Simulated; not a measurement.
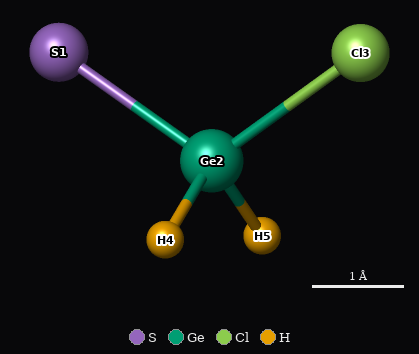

Fig. 1: The input geometry (ball-and-stick view, seen at a tilt; atoms are numbered from 1 in the order of the input). Sticks mark near contacts.

# GeH2SCl: geometry relaxation

The run: geometry relaxation of GeH2SCl, multiplicity 2, SMILES [S][GeH2][Cl]. Method and program: UKS PBE0-D4/def2-TZVP.

Figures and captions count atoms from 1; the log counts them from 0 in places.

Input file
```yaml
crystal:
  periodic: [false, false, false]
  atoms:
    - { symbol: S, position_ang: [0.965073, 0.225961, 1.885631] }
    - { symbol: Ge, position_ang: [0.035922, -0.12979, -0.081825] }
    - { symbol: Cl, position_ang: [-1.350638, 1.444063, -0.691794] }
    - { symbol: H, position_ang: [1.174832, -0.164217, -1.133989] }
    - { symbol: H, position_ang: [-0.77529, -1.449717, -0.019424] }
magnetization:
  spin_polarized: true
  initial_magnetization: 1
basis:
  gaussian: { orbitals: def2-TZVP }
hamiltonian:
  xc: pbe0
  dispersion: d4
output:
  forces: true
relax:
  f_tol: 0.003
  max_steps: 120
```

Machine: 1 thread of Intel Xeon (Sapphire Rapids), 64 GiB of memory available, shared host.

Launch command:
```bash
dft run input.yaml --threads 1 --pin off --max-ram 2560MiB --backend cpu --events-out ev --progress --plain --runs-dir out
```

What the program printed
```
The last accepted step is kept in [file] (removed where the run ends without a failure and the disk answers)
Engine: dft, x86_64-unknown-linux-gnu
Functional definition: PBE0
  parameter a = 0.25
  parameter kappa = 0.804
  parameter beta = 0.06672455060314922
  exchange = (1 - a)*pbe_x(kappa = kappa, mu = beta*pi^2/3) + a*exact_x
  correlation = pbe_c(beta = beta)
1028 factors; their error is unknown
mean field evaluation 1: about -79894.0654 eV, gradient 1.5e1 eV
mean field evaluation 2: about -79893.9989 eV, gradient 1.8e1 eV
mean field evaluation 4: about -79894.7540 eV, gradient 7.5e-1 eV
mean field evaluation 8: about -79895.0915 eV, gradient 1.2e-1 eV
mean field evaluation 16: about -79895.0915 eV, gradient 6.6e-4 eV
mean field evaluation 32: about -79895.0915 eV, gradient 1.2e-5 eV
mean field -79895.09151507 eV, -2936.0904583406 hartree, gradient 4.0e-7 eV, S^2 0.755446; 2 other end points of the search recorded, 0 dependent functions left out
the calculation of the forces begins
reference -79895.09154175 eV, -2936.0904593213 hartree; 34, 33 occupied and 100, 101 virtual orbitals, 1028 factors
relax step   1: F+E_penalty+E_count = -79895.19845622 eV  Δ(F+E_penalty+E_count) = +0.000e0 eV  max|allowed force component| = 3.448e-1 eV/Å  Δτ_max = 0.0000 Å  (103 SCF iters, accepted)
these checks for a lower state are left out or cut short: starts, cluster_reference, orbital_swaps, neighbouring_geometries, increment
1028 factors; their error is unknown
mean field -79895.10656613 eV, -2936.0910114571 hartree, gradient 8.7e-6 eV, S^2 0.755388; 0 other end points of the search recorded, 0 dependent functions left out
the calculation of the forces begins
reference -79895.10659273 eV, -2936.0910124344 hartree; 34, 33 occupied and 100, 101 virtual orbitals, 1028 factors
relax step   2: F+E_penalty+E_count = -79895.21457667 eV  Δ(F+E_penalty+E_count) = -1.612e-2 eV  max|allowed force component| = 5.171e-2 eV/Å  Δτ_max = 0.0441 Å  (52 SCF iters, accepted)
these checks for a lower state are left out or cut short: starts, cluster_reference, orbital_swaps, neighbouring_geometries, increment
1028 factors; their error is unknown
mean field evaluation 64: about -79895.1073 eV, gradient 4.8e-5 eV
mean field -79895.10727958 eV, -2936.0910376758 hartree, gradient 5.2e-6 eV, S^2 0.755390; 0 other end points of the search recorded, 0 dependent functions left out
the calculation of the forces begins
reference -79895.10730615 eV, -2936.0910386524 hartree; 34, 33 occupied and 100, 101 virtual orbitals, 1028 factors
relax step   3: F+E_penalty+E_count = -79895.21529123 eV  Δ(F+E_penalty+E_count) = -7.146e-4 eV  max|allowed force component| = 2.398e-2 eV/Å  Δτ_max = 0.0102 Å  (55 SCF iters, accepted)
these checks for a lower state are left out or cut short: starts, cluster_reference, orbital_swaps, neighbouring_geometries, increment
1028 factors; their error is unknown
mean field -79895.10732682 eV, -2936.0910394117 hartree, gradient 6.9e-6 eV, S^2 0.755391; 0 other end points of the search recorded, 0 dependent functions left out
the calculation of the forces begins
reference -79895.10735339 eV, -2936.0910403884 hartree; 34, 33 occupied and 100, 101 virtual orbitals, 1028 factors
relax step   4: F+E_penalty+E_count = -79895.21531833 eV  Δ(F+E_penalty+E_count) = -2.710e-5 eV  max|allowed force component| = 4.479e-3 eV/Å  Δτ_max = 0.0016 Å  (46 SCF iters, accepted)
these checks for a lower state are left out or cut short: starts, cluster_reference, orbital_swaps, neighbouring_geometries, increment
1028 factors; their error is unknown
mean field evaluation 96: about -79895.1073 eV, gradient 9.9e-6 eV
mean field -79895.10732832 eV, -2936.0910394668 hartree, gradient 3.7e-7 eV, S^2 0.755391; 0 other end points of the search recorded, 0 dependent functions left out
the calculation of the forces begins
reference -79895.10735489 eV, -2936.0910404434 hartree; 34, 33 occupied and 100, 101 virtual orbitals, 1028 factors
relax step   5: F+E_penalty+E_count = -79895.21532010 eV  Δ(F+E_penalty+E_count) = -1.769e-6 eV  max|allowed force component| = 2.028e-4 eV/Å  Δτ_max = 0.0007 Å  (76 SCF iters, accepted)
1028 factors; their error is unknown
mean field evaluation 128: about -79895.1073 eV, gradient 4.2e-6 eV
```

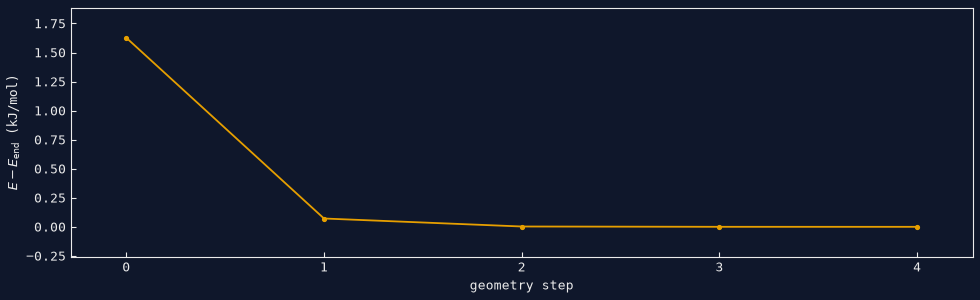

Fig. 2: Progress of the relaxation, step by step (the first geometry is step 0 here and step 1 in the log).

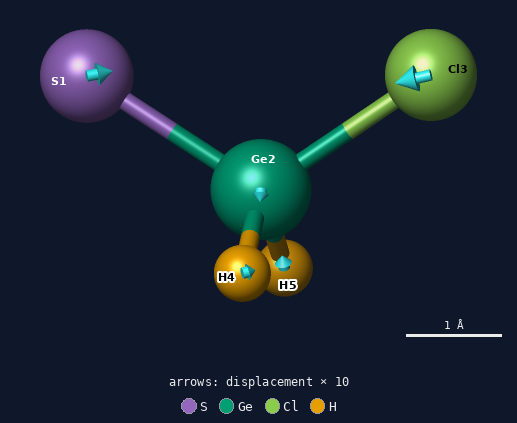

Fig. 3: The starting structure with the displacements as teal arrows, magnified 10 times (ball-and-stick view, seen at a tilt). The two geometries are laid on each other by the best rigid fit. The largest move after the best rigid fit is that of Cl3, 0.040 Å. Largest moves by element: Cl 0.040 Å, S 0.029 Å, H 0.016 Å, Ge 0.014 Å. Among the contacts that change: Ge2–Cl3 2.184 → 2.154 Å, Ge2–H4 1.551 → 1.533 Å, S1–Ge2 2.205 → 2.192 Å. After 4 geometry steps the energy has fallen by 1.63 kJ/mol. The largest force component goes from 0.34 to 0.0002 eV/Å. (Atoms are counted from 1 in the order of the input.)

```
mean field -79895.10732832 eV, -2936.0910394668 hartree, gradient 3.7e-7 eV, S^2 0.755391; 3 other end points of the search recorded, 0 dependent functions left out
the calculation of the forces begins
reference -79895.10735489 eV, -2936.0910404434 hartree; 34, 33 occupied and 100, 101 virtual orbitals, 1028 factors
Total energy: -79895.21534668 eV, -2936.0950090684 hartree
Atom 0 at     0.940381     0.234276     1.873754 Å, force    -0.000115     0.000001    -0.000045 eV/Å
Atom 1 at     0.042649    -0.137606    -0.091404 Å, force     0.000178    -0.000013     0.000203 eV/Å
Atom 2 at    -1.323920     1.424336    -0.669722 Å, force    -0.000016     0.000050    -0.000010 eV/Å
Atom 3 at     1.161501    -0.160145    -1.138843 Å, force    -0.000120    -0.000063    -0.000093 eV/Å
Atom 4 at    -0.770713    -1.434561    -0.015186 Å, force     0.000072     0.000026    -0.000055 eV/Å
Dipole moment:     0.158360    -0.312836    -0.082462 e Å
```

Trajectory as extended XYZ (Å, eV, eV/Å), 5 frames, from step=1 to step=5
```
5
Properties=species:S:1:pos:R:3:forces:R:3 step=1 energy=-79895.19846
S     0.9651    0.2260    1.8856   -0.1388   0.0045  -0.1963
Ge    0.0359   -0.1298   -0.0818   -0.0699   0.0105  -0.1716
Cl   -1.3506    1.4441   -0.6918    0.3206  -0.3448   0.1741
H     1.1748   -0.1642   -1.1340   -0.2288   0.0483   0.1847
H    -0.7753   -1.4497   -0.0194    0.1169   0.2816   0.0091
5
Properties=species:S:1:pos:R:3:forces:R:3 step=2 energy=-79895.21458
S     0.9423    0.2380    1.8745    0.0049  -0.0147   0.0023
Ge    0.0463   -0.1441   -0.0889   -0.0421   0.0441  -0.0517
Cl   -1.3216    1.4195   -0.6694    0.0114  -0.0102   0.0085
H     1.1642   -0.1527   -1.1411   -0.0257  -0.0325   0.0397
H    -0.7814   -1.4343   -0.0164    0.0515   0.0132   0.0012
5
Properties=species:S:1:pos:R:3:forces:R:3 step=3 energy=-79895.21529
S     0.9405    0.2356    1.8723    0.0042  -0.0015   0.0104
Ge    0.0425   -0.1389   -0.0915   -0.0118   0.0240  -0.0052
Cl   -1.3242    1.4250   -0.6686    0.0098  -0.0141   0.0013
H     1.1623   -0.1604   -1.1375    0.0019  -0.0013  -0.0065
H    -0.7712   -1.4350   -0.0161   -0.0040  -0.0071   0.0000
5
Properties=species:S:1:pos:R:3:forces:R:3 step=4 energy=-79895.21532
S     0.9408    0.2346    1.8735   -0.0003  -0.0004   0.0014
Ge    0.0425   -0.1378   -0.0912   -0.0010   0.0045  -0.0020
Cl   -1.3241    1.4243   -0.6697    0.0015  -0.0017   0.0008
H     1.1616   -0.1602   -1.1382    0.0010  -0.0001  -0.0015
H    -0.7710   -1.4346   -0.0158   -0.0013  -0.0024   0.0013
5
Properties=species:S:1:pos:R:3:forces:R:3 step=5 energy=-79895.21532
S     0.9404    0.2343    1.8738   -0.0001   0.0000   0.0000
Ge    0.0426   -0.1376   -0.0914    0.0002   0.0000   0.0002
Cl   -1.3239    1.4243   -0.6697    0.0000   0.0001   0.0000
H     1.1615   -0.1601   -1.1388   -0.0001  -0.0001  -0.0001
H    -0.7707   -1.4346   -0.0152    0.0001   0.0000  -0.0001
```

Key numbers

- outcome: converged
- total energy: −79895.2153 eV
- mean-field energy: −79895.1074 eV
- ⟨S²⟩: 0.755
- largest force (length of the vector) at the end: under 0.001 eV/Å
- wall time: 1.7 min
- peak memory: 0.64 GiB
